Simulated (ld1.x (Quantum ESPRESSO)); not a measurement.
# Pseudopotential generation for selenium: PAW, PBEsol

Task: generate the file, and judge it by its errors in other configurations, its logarithmic derivatives, its ghosts and its cutoff.

Method: ld1.x (Quantum ESPRESSO) 7.5, PBEsol, scalar-relativistic.

**1. The atom and the settings**

Typed settings, in words:

- element: selenium (Se, Z = 34)
- type: PAW
- frozen core: [Ne]
- valence charge: 24
- reference configuration: 3s2 3p6 3d10 4s2 4p4
- partial waves: 3s (bound): rcut 0.80, rcutus 1.05 bohr; 4s (bound): rcut 0.80, rcutus 1.05 bohr; 3p (bound): rcut 0.80, rcutus 0.95 bohr; 4p (bound): rcut 0.80, rcutus 0.95 bohr; 3d (bound): rcut 0.75, rcutus 1.00 bohr; 3d channel at -2.85 Ry: rcut 0.75, rcutus 1.00 bohr
- local potential: all-electron potential smoothed inside 0.85 bohr (lloc = -1)
- core correction: Bessel-smoothed model core inside 0.80 bohr
- augmentation charge: PSQ, inside the norm-conserving radii

An earlier all-electron run gives the scale for the radii.

All-electron outer shells of the reference configuration (PBEsol, scalar-relativistic, ld1.x):

```
shell  level (eV)  outermost node (bohr)  outermost maximum (bohr)
   2s    -1605.96                   0.06                      0.17
   2p    -1412.93                      –                      0.13
   3s     -213.09                   0.24                      0.50
   3p     -152.76                   0.21                      0.50
   3d      -53.12                      –                      0.45
   4s      -17.29                   0.70                      1.51
   4p       -6.51                   0.74                      1.80
```

**2. The generation run**

Input file Se.in:

```
 &input
   title='Se', zed=34., rel=1, dft='PBESOL', iswitch=3,
   config='[Ar] 3d10 4s2 4p4',
   nld=3, rlderiv=1.15, eminld=-18.0, emaxld=5.0, deld=0.04
 /
 &inputp
   pseudotype=3, lpaw=.true., tm=.true., lloc=-1, rcloc=0.85,
   nlcc=.true., new_core_ps=.true., rcore=0.80,
   which_augfun='PSQ', rmatch_augfun_nc=.true.,
   file_pseudopw='Se.UPF', file_wfcaegen='ae.wfc', file_wfcncgen='nc.wfc', file_beta='beta', file_chi='chi', file_wfcusgen='us.wfc'
 /
6
3S  1  0   2.00   0.00  0.80  1.05  0.0
4S  2  0   2.00   0.00  0.80  1.05  0.0
3P  2  1   6.00   0.00  0.80  0.95  0.0
4P  3  1   4.00   0.00  0.80  0.95  0.0
3D  3  2  10.00   0.00  0.75  1.00  0.0
3D  3  2   0.00  -2.85  0.75  1.00  0.0
 &test
   configts(1)='3s2 3p6 3d10 4s2 4p4'
 /
```

The run is started by

```console
$ ld1.x < Se.in > Se.out
```

Output in Se.out (without the banner and most projector matrices):

```text
     Program LD1 v.7.5
     --------------------------- All-electron run ----------------------------

     Se
     scalar relativistic calculation

     atomic number is 34.00
     dft =PBESOL   lsd =0 sic =0 latt =0  beta=0.20 tr2=1.0E-14
     Exchange-correlation= PBESOL
                           (   1   4  10   8   0   0   0)
     mesh =1211 r(mesh) =  99.34906 a.u. xmin = -7.00 dx = 0.01250
     1 Ry =  13.60569312 eV, c = 137.03599908

     n l     nl                  e(Ry)          e(Ha)          e(eV)
     1 0     1S 1( 2.00)      -918.3905      -459.1953    -12495.3394
     2 0     2S 1( 2.00)      -118.0358       -59.0179     -1605.9587
     2 1     2P 1( 6.00)      -103.8487       -51.9243     -1412.9329
     3 0     3S 1( 2.00)       -15.6618        -7.8309      -213.0903
     3 1     3P 1( 6.00)       -11.2273        -5.6137      -152.7552
     3 2     3D 1(10.00)        -3.9042        -1.9521       -53.1197
     4 0     4S 1( 2.00)        -1.2709        -0.6355       -17.2916
     4 1     4P 1( 4.00)        -0.4785        -0.2392        -6.5101

     final scf error:  7.0E-15 reached in  37 iterations

     Etot =   -4856.606378 Ry,   -2428.303189 Ha,  -66077.495998 eV

     Ekin =    4955.356302 Ry,    2477.678151 Ha,   67421.057162 eV
     Encl =  -11711.959396 Ry,   -5855.979698 Ha, -159349.325415 eV
     Eh   =    2072.227662 Ry,    1036.113831 Ha,   28194.093646 eV
     Exc  =    -172.230946 Ry,     -86.115473 Ha,   -2343.321391 eV

     normalization and overlap integrals

     s(1S/1S) =  1.000000  <r> =   0.0441  <r2> =    0.0026  r(max) =   0.0287
     s(2S/2S) =  1.000000  <r> =   0.1961  <r2> =    0.0453  r(max) =   0.1651
     s(2P/2P) =  1.000000  <r> =   0.1712  <r2> =    0.0359  r(max) =   0.1318
     s(3S/3S) =  1.000000  <r> =   0.5745  <r2> =    0.3801  r(max) =   0.5021
     s(3P/3P) =  1.000000  <r> =   0.5899  <r2> =    0.4084  r(max) =   0.5021
     s(3D/3D) =  1.000000  <r> =   0.6308  <r2> =    0.4982  r(max) =   0.4544
     s(4S/4S) =  1.000000  <r> =   1.7946  <r2> =    3.7050  r(max) =   1.5085
     s(4P/4P) =  1.000000  <r> =   2.2971  <r2> =    6.2421  r(max) =   1.7970

     ------------------------ End of All-electron run ------------------------

     --------------------- Generating PAW atomic setup --------------------

      Generating local potential from pseudized AE potential:
      Matching radius rcloc =   0.8500

      Local pseudo, rcloc= 0.860 Estimated cut-off energy=    33.18 Ry

      Computing core charge for nlcc:

       r > 0.81 : true rho core
      Core charge pseudized with two Bessel functions
      Integrated core pseudo-charge :   0.02
      Wfc-us  3S rcutus= 1.050  Estimated cut-off energy=    50.57 Ry
      Wfc-us  4S rcutus= 1.050  Estimated cut-off energy=   104.62 Ry
      Wfc-us  3P rcutus= 0.950  Estimated cut-off energy=    93.44 Ry
      Wfc-us  4P rcutus= 0.950  Estimated cut-off energy=   174.85 Ry
      Wfc-us  3D rcutus= 0.999  Estimated cut-off energy=   118.44 Ry
      Wfc-us  3D rcutus= 0.999  Estimated cut-off energy=   131.26 Ry

     Required augmentation: PSQ   radius:    1.050000

     Q pseudized with Bessel functions
     Expected ecutrho=     709.9840 due to l1=  2   l2=  2

     Estimated PAW energy = -852.988302 Ryd

     The PAW screened D coefficients
     8.76565    10.79786     0.00000     0.00000     0.00000     0.00000
    10.79786     6.62540     0.00000     0.00000     0.00000     0.00000
     0.00000     0.00000    -4.08784     0.64402     0.00000     0.00000
     0.00000     0.00000     0.64402    -0.30017     0.00000     0.00000
     0.00000     0.00000     0.00000     0.00000    -4.99215    -2.66195
     0.00000     0.00000     0.00000     0.00000    -2.66195    -1.41291

     The PAW descreened D coefficients (US)
     2.79408    -1.37730     0.00000     0.00000     0.00000     0.00000
    -1.37730    -4.86180     0.00000     0.00000     0.00000     0.00000
     0.00000     0.00000    -1.25882    -1.77789     0.00000     0.00000
     0.00000     0.00000    -1.77789    -3.66149     0.00000     0.00000
     0.00000     0.00000     0.00000     0.00000    10.76875     6.38829
     0.00000     0.00000     0.00000     0.00000     6.38829     3.77975

     ------------------- End of pseudopotential generation -------------------

     [... the all-electron block is printed once more ...]


     Computing logarithmic derivative in   1.15305
     Message from routine run_pseudo:
     Warning: convergence not achieved
     Computing logarithmic derivative in   1.15305
     Computing the partial wave expansion
     R is outside the sphere for l=    0 j= 0.00
     R is outside the sphere for l=    0 j= 0.00
     R is outside the sphere for l=    1 j= 0.00
     R is outside the sphere for l=    1 j= 0.00
     R is outside the sphere for l=    2 j= 0.00
     R is outside the sphere for l=    2 j= 0.00

     ---------------------- Testing the pseudopotential ----------------------

     Se
     scalar relativistic calculation

     atomic number is 34.00   valence charge is 24.00
     dft = SLA  PW   PSX  PSC   lsd =0 sic =0 latt =0  beta=0.20 tr2=1.0E-14
     mesh =1211 r(mesh) =  99.34906 xmin = -7.00 dx = 0.01250

     n l     nl             e AE (Ry)        e PS (Ry)    De AE-PS (Ry)
     1 0     3S   1( 2.00)      -15.66185      -15.66130       -0.00054
     2 1     3P   1( 6.00)      -11.22730      -11.22681       -0.00049
     3 2     3D   1(10.00)       -3.90422       -3.90374       -0.00048
     2 0     4S   1( 2.00)       -1.27091       -1.27085       -0.00006
     3 1     4P   1( 4.00)       -0.47848       -0.47843       -0.00005

     eps = 6.0E-13  iter =201

     Etot =   -4856.606378 Ry,   -2428.303189 Ha,  -66077.495998 eV
     Etotps =  -852.988240 Ry,    -426.494120 Ha,  -11605.496235 eV

     Ekin =     815.873029 Ry,     407.936515 Ha,   11100.518066 eV
     Encl =   -2117.541942 Ry,   -1058.770971 Ha,  -28810.625832 eV
     Ehrt =     620.912686 Ry,     310.456343 Ha,    8447.947460 eV
     Ecxc =    -172.232014 Ry,     -86.116007 Ha,   -2343.335929 eV
     (Ecc =      -0.010398 Ry,      -0.005199 Ha,      -0.141478 eV)

     ---------------------- End of pseudopotential test ----------------------
```

Wall time 5 s (1 thread, shared host). (Generation and the later configuration tests together.)

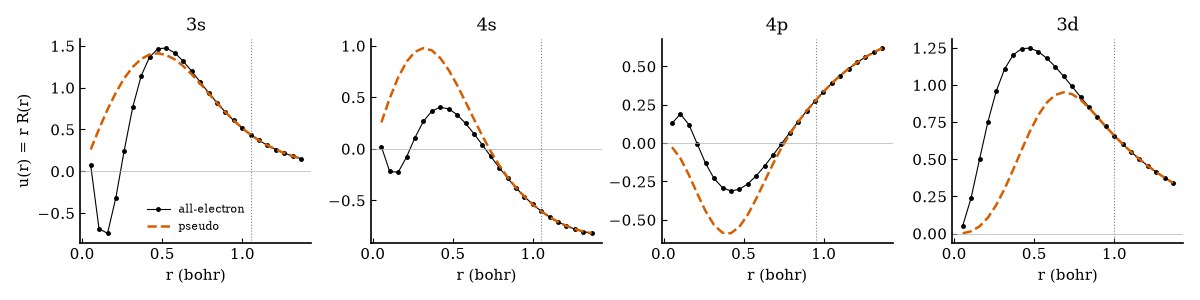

All-electron and pseudo partial waves (3s, 4s, 4p, 3d), with the matching radii dotted. The curves join 26 sampled radii, too few to resolve the innermost nodes.

**3. Testing the new file in other configurations**

Input file Se.test.in:

```
 &input
   title='Se', zed=34., rel=1, dft='PBESOL', iswitch=2,
   config='[Ar] 3d10 4s2 4p4'
 /
 &test
   file_pseudo='Se.UPF', nconf=8,
   configts(1)='3s2 3p6 3d10 4s2 4p4',
   configts(2)='3s2 3p6 3d10 4s2 4p3',
   configts(3)='3s2 3p6 3d10 4s2 4p2',
   configts(4)='3s2 3p6 3d10 4s2 4p1',
   configts(5)='3s2 3p5 3d10 4s2 4p4',
   configts(6)='3s2 3p6 3d10 4s2 4p3.5',
   configts(7)='3s2 3p6 3d10 4s0 4p6',
   configts(8)='3s2 3p6 3d9 4s2 4p5'
 /
```

The run is started by

```console
$ ld1.x < Se.test.in > Se.test.out
```

Se.test.out, the pseudopotential blocks, each with the warnings that came before it:

```text
     Warning: convergence not achieved
     ---------------------- Testing the pseudopotential ----------------------

     Se
     scalar relativistic calculation

     atomic number is 34.00   valence charge is 24.00
     dft =SLA  PW   PSX  PSC   lsd =0 sic =0 latt =0  beta=0.20 tr2=1.0E-14
     mesh =1211 r(mesh) =  99.34906 xmin = -7.00 dx = 0.01250

     n l     nl             e AE (Ry)        e PS (Ry)    De AE-PS (Ry)
     1 0     3S   1( 2.00)      -15.66185      -15.66130       -0.00054
     2 1     3P   1( 6.00)      -11.22730      -11.22681       -0.00049
     3 2     3D   1(10.00)       -3.90422       -3.90374       -0.00048
     2 0     4S   1( 2.00)       -1.27091       -1.27085       -0.00006
     3 1     4P   1( 4.00)       -0.47848       -0.47843       -0.00005

     eps = 4.7E-12  iter =201

     Etot =   -4856.606378 Ry,   -2428.303189 Ha,  -66077.495998 eV
     Etotps =  -852.988240 Ry,    -426.494120 Ha,  -11605.496235 eV

     Ekin =     815.873029 Ry,     407.936515 Ha,   11100.518066 eV
     Encl =   -2117.541942 Ry,   -1058.770971 Ha,  -28810.625832 eV
     Ehrt =     620.912686 Ry,     310.456343 Ha,    8447.947460 eV
     Ecxc =    -172.232014 Ry,     -86.116007 Ha,   -2343.335929 eV
     (Ecc =      -0.010398 Ry,      -0.005199 Ha,      -0.141478 eV)

     ---------------------- End of pseudopotential test ----------------------

     Warning: convergence not achieved
     ---------------------- Testing the pseudopotential ----------------------

     Se
     scalar relativistic calculation

     atomic number is 34.00   valence charge is 24.00
     dft =SLA  PW   PSX  PSC   lsd =0 sic =0 latt =0  beta=0.20 tr2=1.0E-14
     mesh =1211 r(mesh) =  99.34906 xmin = -7.00 dx = 0.01250

     n l     nl             e AE (Ry)        e PS (Ry)    De AE-PS (Ry)
     1 0     3S   1( 2.00)      -16.43437      -16.43301       -0.00136
     2 1     3P   1( 6.00)      -11.99967      -11.99846       -0.00121
     3 2     3D   1(10.00)       -4.67523       -4.67397       -0.00126
     2 0     4S   1( 2.00)       -1.97535       -1.97512       -0.00023
     3 1     4P   1( 3.00)       -1.13318       -1.13302       -0.00016

     eps = 8.2E-13  iter =201

     Etot =   -4855.808946 Ry,   -2427.904473 Ha,  -66066.646387 eV
     Etotps =  -852.190783 Ry,    -426.095391 Ha,  -11594.646274 eV
     dEtot_ae =       0.797432 Ry
     dEtot_ps =       0.797457 Ry,   Delta E=      -0.000026 Ry

     Ekin =     815.084763 Ry,     407.542381 Ha,   11089.793151 eV
     Encl =   -2098.794098 Ry,   -1049.397049 Ha,  -28555.548422 eV
     Ehrt =     603.162207 Ry,     301.581104 Ha,    8206.439892 eV
     Ecxc =    -171.643655 Ry,     -85.821827 Ha,   -2335.330895 eV
     (Ecc =      -0.010398 Ry,      -0.005199 Ha,      -0.141478 eV)

     ---------------------- End of pseudopotential test ----------------------

     Warning: convergence not achieved
     ---------------------- Testing the pseudopotential ----------------------

     Se
     scalar relativistic calculation

     atomic number is 34.00   valence charge is 24.00
     dft =SLA  PW   PSX  PSC   lsd =0 sic =0 latt =0  beta=0.20 tr2=1.0E-14
     mesh =1211 r(mesh) =  99.34906 xmin = -7.00 dx = 0.01250

     n l     nl             e AE (Ry)        e PS (Ry)    De AE-PS (Ry)
     1 0     3S   1( 2.00)      -17.33509      -17.33296       -0.00213
     2 1     3P   1( 6.00)      -12.90001      -12.89794       -0.00207
     3 2     3D   1(10.00)       -5.57281       -5.57083       -0.00197
     2 0     4S   1( 2.00)       -2.76859       -2.76820       -0.00039
     3 1     4P   1( 2.00)       -1.87353       -1.87325       -0.00028

     eps = 1.3E-11  iter =201

     Etot =   -4854.311980 Ry,   -2427.155990 Ha,  -66046.279128 eV
     Etotps =  -850.693807 Ry,    -425.346904 Ha,  -11574.278880 eV
     dEtot_ae =       2.294398 Ry
     dEtot_ps =       2.294433 Ry,   Delta E=      -0.000036 Ry

     Ekin =     813.595632 Ry,     406.797816 Ha,   11069.532493 eV
     Encl =   -2076.683889 Ry,   -1038.341945 Ha,  -28254.723710 eV
     Ehrt =     583.351864 Ry,     291.675932 Ha,    7936.906447 eV
     Ecxc =    -170.957414 Ry,     -85.478707 Ha,   -2325.994110 eV
     (Ecc =      -0.010398 Ry,      -0.005199 Ha,      -0.141478 eV)

     ---------------------- End of pseudopotential test ----------------------

     Warning: convergence not achieved
     ---------------------- Testing the pseudopotential ----------------------

     Se
     scalar relativistic calculation

     atomic number is 34.00   valence charge is 24.00
     dft =SLA  PW   PSX  PSC   lsd =0 sic =0 latt =0  beta=0.20 tr2=1.0E-14
     mesh =1211 r(mesh) =  99.34906 xmin = -7.00 dx = 0.01250

     n l     nl             e AE (Ry)        e PS (Ry)    De AE-PS (Ry)
     1 0     3S   1( 2.00)      -18.34214      -18.33981       -0.00234
     2 1     3P   1( 6.00)      -13.90639      -13.90367       -0.00272
     3 2     3D   1(10.00)       -6.57481       -6.57266       -0.00216
     2 0     4S   1( 2.00)       -3.62854       -3.62815       -0.00039
     3 1     4P   1( 1.00)       -2.67908       -2.67877       -0.00031

     eps = 4.7E-12  iter =201

     Etot =   -4852.040763 Ry,   -2426.020381 Ha,  -66015.377641 eV
     Etotps =  -848.422543 Ry,    -424.211272 Ha,  -11543.376765 eV
     dEtot_ae =       4.565615 Ry
     dEtot_ps =       4.565697 Ry,   Delta E=      -0.000082 Ry

     Ekin =     811.346761 Ry,     405.673380 Ha,   11038.935046 eV
     Encl =   -2051.687677 Ry,   -1025.843839 Ha,  -27914.632921 eV
     Ehrt =     562.126779 Ry,     281.063389 Ha,    7648.124445 eV
     Ecxc =    -170.208406 Ry,     -85.104203 Ha,   -2315.803335 eV
     (Ecc =      -0.010398 Ry,      -0.005199 Ha,      -0.141478 eV)

     ---------------------- End of pseudopotential test ----------------------

     Warning: convergence not achieved
     ---------------------- Testing the pseudopotential ----------------------

     Se
     scalar relativistic calculation

     atomic number is 34.00   valence charge is 24.00
     dft =SLA  PW   PSX  PSC   lsd =0 sic =0 latt =0  beta=0.20 tr2=1.0E-14
     mesh =1211 r(mesh) =  99.34906 xmin = -7.00 dx = 0.01250

     n l     nl             e AE (Ry)        e PS (Ry)    De AE-PS (Ry)
     1 0     3S   1( 2.00)      -17.39525      -17.37938       -0.01587  !
     2 1     3P   1( 5.00)      -12.94500      -12.93076       -0.01424  !
     3 2     3D   1(10.00)       -5.57970       -5.56423       -0.01547  !
     2 0     4S   1( 2.00)       -2.18074       -2.17747       -0.00327
     3 1     4P   1( 4.00)       -1.27027       -1.26929       -0.00098

     eps = 2.5E-12  iter =201

     Etot =   -4844.543658 Ry,   -2422.271829 Ha,  -65913.374330 eV
     Etotps =  -840.926686 Ry,    -420.463343 Ha,  -11441.390425 eV
     dEtot_ae =      12.062720 Ry
     dEtot_ps =      12.061555 Ry,   Delta E=       0.001166 Ry

     Ekin =     801.933153 Ry,     400.966576 Ha,   10910.856382 eV
     Encl =   -2058.742504 Ry,   -1029.371252 Ha,  -28010.618724 eV
     Ehrt =     585.913793 Ry,     292.956896 Ha,    7971.763263 eV
     Ecxc =    -170.031128 Ry,     -85.015564 Ha,   -2313.391345 eV
     (Ecc =      -0.010398 Ry,      -0.005199 Ha,      -0.141478 eV)

     ---------------------- End of pseudopotential test ----------------------

     Warning: convergence not achieved
     ---------------------- Testing the pseudopotential ----------------------

     Se
     scalar relativistic calculation

     atomic number is 34.00   valence charge is 24.00
     dft =SLA  PW   PSX  PSC   lsd =0 sic =0 latt =0  beta=0.20 tr2=1.0E-14
     mesh =1211 r(mesh) =  99.34906 xmin = -7.00 dx = 0.01250

     n l     nl             e AE (Ry)        e PS (Ry)    De AE-PS (Ry)
     1 0     3S   1( 2.00)      -16.03013      -16.02919       -0.00093
     2 1     3P   1( 6.00)      -11.59553      -11.59471       -0.00082
     3 2     3D   1(10.00)       -4.27193       -4.27108       -0.00085
     2 0     4S   1( 2.00)       -1.61014       -1.61000       -0.00014
     3 1     4P   1( 3.50)       -0.79343       -0.79333       -0.00010

     eps = 2.2E-12  iter =201

     Etot =   -4856.289578 Ry,   -2428.144789 Ha,  -66073.185709 eV
     Etotps =  -852.671426 Ry,    -426.335713 Ha,  -11601.185758 eV
     dEtot_ae =       0.316800 Ry
     dEtot_ps =       0.316814 Ry,   Delta E=      -0.000014 Ry

     Ekin =     815.561900 Ry,     407.780950 Ha,   11096.284938 eV
     Encl =   -2108.631534 Ry,   -1054.315767 Ha,  -28689.393565 eV
     Ehrt =     612.350967 Ry,     306.175483 Ha,    8331.459334 eV
     Ecxc =    -171.952759 Ry,     -85.976379 Ha,   -2339.536466 eV
     (Ecc =      -0.010398 Ry,      -0.005199 Ha,      -0.141478 eV)

     ---------------------- End of pseudopotential test ----------------------
```

2 tests gave no usable energy difference (3s2 3p6 3d10 4s0 4p6; 3s2 3p6 3d9 4s2 4p5); the test run stopped with "negative rho".

The tests as a table, with energies relative to 3s2 3p6 3d10 4s2 4p4. A star marks tests that logged a warning.

| valence configuration | charge | ΔE all-electron (eV) | error AE − PS (meV) |
| --- | --- | --- | --- |
| 3s2 3p6 3d10 4s2 4p3 * | +1 | 10.850 | -0.4 |
| 3s2 3p6 3d10 4s2 4p2 * | +2 | 31.217 | -0.5 |
| 3s2 3p6 3d10 4s2 4p1 * | +3 | 62.118 | -1.1 |
| 3s2 3p5 3d10 4s2 4p4 * | +1 | 164.122 | +16 |
| 3s2 3p6 3d10 4s2 4p3.5 * | +0.5 | 4.310 | -0.2 |

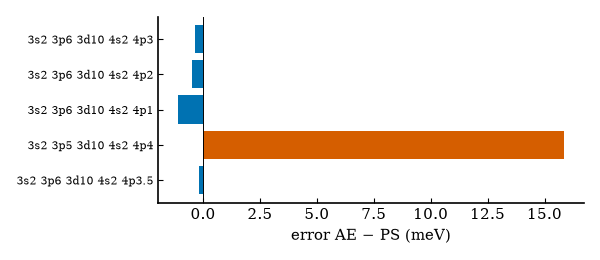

Error of the potential in each test configuration.

**4. Scattering by logarithmic derivatives**

Taken from the files of the generation run. The phase is arctan(r·u′/u) with u = r·R, unwrapped, with energies in Ry. A pole is an energy at which the radial function vanishes at the test radius. The pseudo phase is shifted by a multiple of π to meet the all-electron one at the reference energy. Levels narrower than the energy grid can be missing from the poles. Left out: p, where the overlap operator is not positive , so their phases aren't trusted. The last column is the largest difference on the grid between −1 and +1 Ry.

```tsv
channel	radius (bohr)	reference (Ry)	poles AE	poles PS	window around the reference with phases within 0.05 rad (Ry)	largest difference near zero (rad)
s	1.15	-1.27	-14.95	-14.95	the whole range	0.001
d	1.15	-3.90	-2.65	-2.65	the whole range	0.000
```

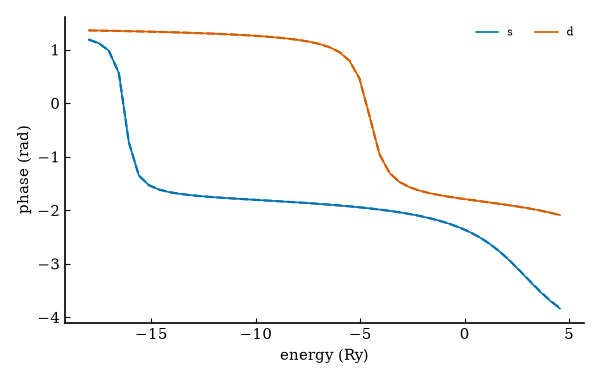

Phases by channel: all-electron solid, pseudo dashed.

**5. Cutoff and ghost test in a Bessel basis**

A separate test, outside the generator: the pseudo-atom's Hamiltonian at the reference potential is diagonalised in spherical Bessel functions j_l(qr) that vanish at 20 bohr, with q² up to the cutoff.

No cutoffs are read. The overlap operator is not positive in p (lowest eigenvalue -0.275), so the test is not defined there. The ghost test is not conclusive.

**6. Results**

```
                                                quantity                                                                                 value
                                                 cutoffs                                                                        not determined
                                            bound ghosts                                                                        not determined
                            largest test error (AE − PS)  +16 meV, for 3s2 3p5 3d10 4s2 4p4 (one of 6 tests with a warning) (2 tests unsolved)
largest phase difference near zero energy, channels read                                                                             0.001 rad
         lowest eigenvalue of the overlap (Bessel basis)                                                                            -0.275 (p)
               density cutoff estimated by the generator                                                                                710 Ry
```

In words: The overlap operator is not positive definite in p, so a plane-wave run would break down once the basis is large enough. The worst unpolarised test, 3s2 3p5 3d10 4s2 4p4, is off by 16 meV on 164.1 eV; by total energies transferability rates as good where solved. The test run broke off, so later configurations gave nothing; the verdict rests on few tests. No cutoffs are read. Ghosts could not be judged. Near zero energy the phases of the channels with partial waves that could be evaluated agree within 0.001 rad. These are tests on the free atom; a crystal test is still owed.
